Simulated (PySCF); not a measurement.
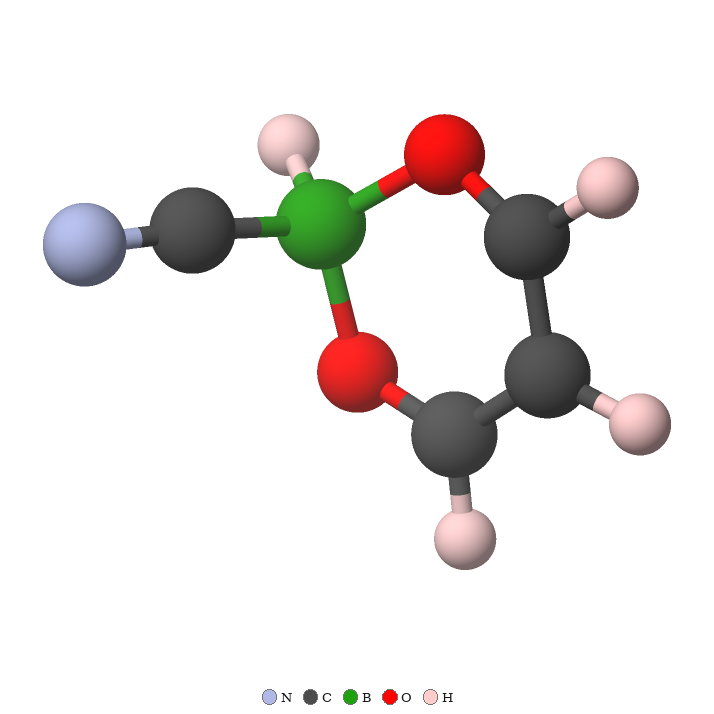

Geometry: a frame of a GFN2-xTB molecular-dynamics simulation, not a minimum. Method: PBE0/pcSseg-1, gas phase (PySCF 2.14.0).

Computed properties:

The species is C4H4BNO2 (`N#C[B@H-]1OC=CC=[O+]1`).
- dipole moment: 7.35 D
- HOMO energy (Kohn–Sham orbital): −8.09 eV
- LUMO energy (Kohn–Sham orbital): −3.19 eV
- HOMO–LUMO gap: 4.90 eV

Cost: the PBE0/pcSseg-1 NMR shielding run behind this (12 atoms in its input) took 44 s (wall time) on one thread (processor not recorded).
